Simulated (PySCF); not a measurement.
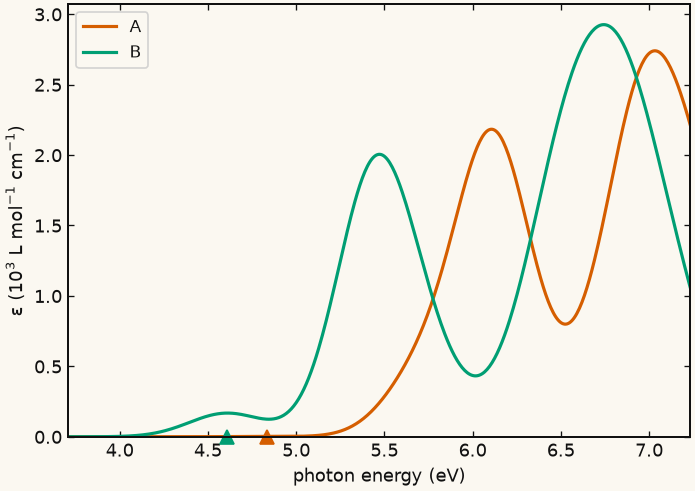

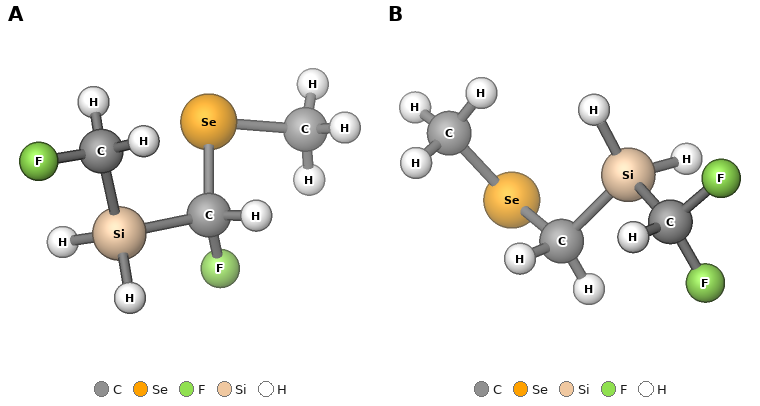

Related molecules: A is C₃H₈F₂SeSi, SMILES C[Se][C@H](F)[SiH2]CF; B is C₃H₈F₂SeSi, SMILES C[Se]C[SiH2]C(F)F. Vertical TDDFT absorption, CAM-B3LYP/def2-SVPD, PySCF, at a GFN2-xTB geometry (no frequency check); Gaussians of 1/e half-width 0.30 eV, triangles mark S1, and the range ends where the computed states of one molecule run out.

Question: How does the lowest singlet move?

Answer: A: 4.83 eV (f = 0.000, mainly HOMO → LUMO (84 %)); B: 4.61 eV (f = 0.003, mainly HOMO → LUMO (85 %)). From A to B it shifts 0.23 eV to the red.

Question: And the brightest state of each within the range drawn?

Answer: A: S3 at 6.12 eV, f = 0.04; B: S2 at 5.44 eV, f = 0.03.

Caveats, for all or some of the runs: core orbitals are frozen in the response; one conformer of a flexible molecule; spin-orbit coupling is left out, and with Se it can shift these levels and split any degenerate set; the tight-binding geometry is rougher than a DFT one and adds to the error.

Run times: two timed runs behind this (TDDFT CAM-B3LYP/def2-SVPD; inputs of 15 atoms) took 1.9 min of wall time each, on one thread of Arm Neoverse N1. The hosts were shared, so the times are rough.
